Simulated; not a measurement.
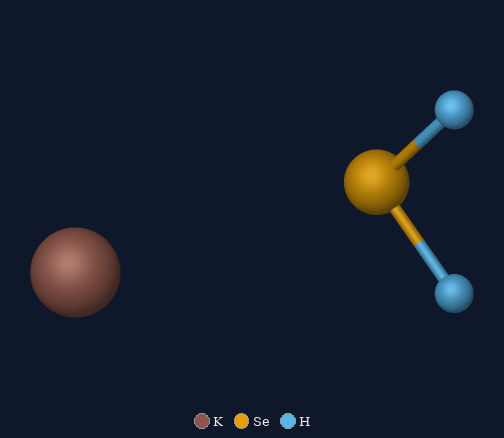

State: charge +1, singlet. Geometry: a pair of rigid molecules at a changed separation. Level of theory: RKS PBE0-D4/def2-TZVPPD.

Q: Give the HOMO energy (Kohn–Sham orbital) at this level.

A: −10.71 eV.

Q: Estimate the HOMO–LUMO gap.

A: 5.49 eV.

Run time: the PBE0-D4/def2-TZVPPD run behind this (4 atoms in its input) took 1.8 s of wall time on 2 threads of Arm Neoverse V1. The host was shared, and the program was a development build.
